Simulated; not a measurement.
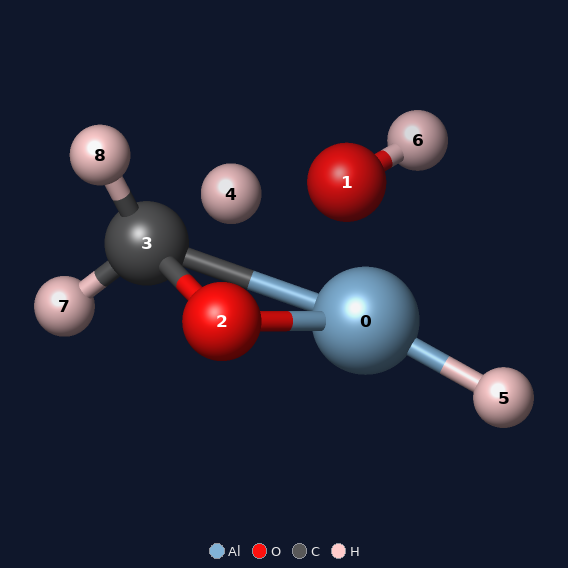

The picture shows the input geometry. Atoms are numbered from 0, in the order of the input.

Input:

```yaml
crystal:
  periodic: [false, false, false]
  atoms:
    - {symbol: Al, position_ang: [-1.268527, 0.066972, 0.160662]}
    - {symbol: O, position_ang: [0.081427, 0.954987, -1.293821]}
    - {symbol: O, position_ang: [-0.431681, -1.005593, 1.155797]}
    - {symbol: C, position_ang: [0.876414, -0.584840, 0.657823]}
    - {symbol: H, position_ang: [0.759542, 0.254921, -0.442768]}
    - {symbol: H, position_ang: [-2.768531, 0.520051, 0.093401]}
    - {symbol: H, position_ang: [-0.132053, 1.381037, -2.136843]}
    - {symbol: H, position_ang: [1.444145, -0.112790, 1.478977]}
    - {symbol: H, position_ang: [1.439264, -1.474844, 0.326673]}
basis:
  gaussian: {orbitals: def2-SVP}
hamiltonian: {xc: pbe0, dispersion: d4}
saddle:
  f_tol: 0.03
  max_steps: 150
  mode_guess:
    - [0.3132, -0.6923, 0.8855]
    - [1.1450, -0.1326, -0.0113]
    - [0.0000, 0.0000, 0.0000]
    - [-0.8500, -0.3206, 0.5757]
    - [-0.6082, 1.1455, -1.4499]
    - [0.0000, 0.0000, 0.0000]
    - [0.0000, 0.0000, 0.0000]
    - [0.0000, 0.0000, 0.0000]
    - [0.0000, 0.0000, 0.0000]
```

Result (its end):

```
mean field -11792.95719782 eV, -433.3831834664 hartree, gradient 6.6e-7 eV, S^2 0.000000; 0 other end points of the search recorded, 0 dependent functions left out
the calculation of the forces begins
reference -11792.95723601 eV, -433.3831848699 hartree; 20, 20 occupied and 65, 65 virtual orbitals, 884 factors
these checks for a lower state are left out or cut short: stability, starts, cluster_reference, orbital_swaps, neighbouring_geometries, increment
884 factors; integrals over basis functions are off by at most 5.5e-4 eV
mean field -11792.95914467 eV, -433.3832550119 hartree, gradient 2.3e-6 eV, S^2 0.000000; 0 other end points of the search recorded, 0 dependent functions left out
the calculation of the forces begins
reference -11792.95918297 eV, -433.3832564194 hartree; 20, 20 occupied and 65, 65 virtual orbitals, 884 factors
these checks for a lower state are left out or cut short: stability, starts, cluster_reference, orbital_swaps, neighbouring_geometries, increment
884 factors; integrals over basis functions are off by at most 5.4e-4 eV
mean field -11792.95915539 eV, -433.3832554059 hartree, gradient 2.0e-6 eV, S^2 0.000000; 0 other end points of the search recorded, 0 dependent functions left out
the calculation of the forces begins
reference -11792.95919370 eV, -433.3832568136 hartree; 20, 20 occupied and 65, 65 virtual orbitals, 884 factors
saddle step 107: F+E_penalty+E_count = -11793.02804987 eV  max|allowed force component| = 2.981e-2 eV/Å  curvature = +0.0065 eV/Å²  mode residual = 1.79e-1 eV/Å²  Δτ_max = 0.0339 Å  (20 rotations, 28 force calls, 437 SCF iters)  cluster: 3 rotations left out, max|force component along them| = 1.570e-7 eV/Å
Error: the saddle search stopped after 107 steps at a force within `saddle.f_tol`, on a geometry that it can call neither a saddle nor a minimum. The deciding curvature is +0.007 ± 0.018 eV/Å² (`saddle.curvature_tol` = 5.0e-2) with a residual of 1.79e-1 eV/Å² (`saddle.rotation.residual_tol` = 1.0e-1); the other curvature read beside it is +0.010 ± 0.092 eV/Å². A curvature within its tolerance of zero comes of noisy forces (tighten `saddle.dr2_threshold` and, under a hybrid functional on plane waves, `saddle.exx_energy_threshold`; in a Gaussian basis set `accuracy: high`), of a flat stretch of a valley (tighten `saddle.f_tol`), or of solves that end off the electron count, as they can under `cold` smearing where the levels leave a gap (set `scf.occupations.method` to `fixed`, `gaussian`, `fermi_dirac` or, not under a hybrid functional, `methfessel_paxton`). For a residual above its tolerance raise `saddle.rotation.max_rotations` and `saddle.rotation.max_unguided_rotations`, or loosen `saddle.rotation.residual_tol` where the forces' noise keeps it out of reach. The ± is a reading's asymmetry, taken as the error of a positive curvature. Such a curvature stays undecided where it or the other curvature read, less its own ±, is not over `saddle.curvature_tol`. A negative one must be confirmed at half of `saddle.amplitude`, with the atoms moved between the exchange–correlation grid's points (not under `hamiltonian.xc: hf`) and by an estimate at the nearby stationary point. Where `saddle.amplitude` is far under its default, raise it towards the default first. Otherwise see `saddle.amplitude`. From 95 of its steps this search moved with no negative curvature along its mode to follow. A search started from a geometry of this one does not count those moves and, where it converges, warns only of its own. With `saddle.order_check` unset, a search from the last step can check the order less strictly than this one. `saddle.order_check: true` asks for the full check and warns where it cannot tell
F+E_penalty+E_count at the last step = -11793.02804987 eV
to start another search from the last step: its geometry and its mode (saddle.mode_guess, Cartesian), with saddle.order_check: true (the message says why):
  atoms:
    - { symbol: Al, position_ang: [-1.05438794, -1.20877724, 2.22424031] }
    - { symbol: O, position_ang: [0.41046075, 3.60921910, -4.94510486] }
    - { symbol: O, position_ang: [-0.64333538, -2.50476737, 3.28365159] }
    - { symbol: C, position_ang: [0.60948857, -1.89181900, 2.81950189] }
    - { symbol: H, position_ang: [0.72250972, 3.71255141, -5.85002684] }
    - { symbol: H, position_ang: [-2.33337256, -0.53415203, 1.61350443] }
    - { symbol: H, position_ang: [-0.14686739, 2.82530503, -4.99024576] }
    - { symbol: H, position_ang: [1.20288959, -1.43666686, 3.62816729] }
    - { symbol: H, position_ang: [1.23261463, -2.57099204, 2.21621294] }
  mode_guess:
    - [-0.04542971, -0.14833738, 0.21972653]
    - [0.04111617, 0.29706680, -0.41152798]
    - [0.00111745, -0.10103823, 0.25878057]
    - [-0.01883814, -0.11312383, 0.17550477]
    - [-0.07059447, 0.25250546, -0.45617028]
    - [-0.03728831, -0.16827888, 0.18161739]
    - [0.15857415, 0.20610306, -0.25967949]
    - [0.02564248, -0.09287034, 0.13135546]
    - [-0.05429961, -0.13202666, 0.16039302]
  order_check: true
```

The run did not converge.

Timing: the run behind this (9 atoms in its input) lasted 8 min of wall time on 4 threads (processor not recorded). The program was a development build.
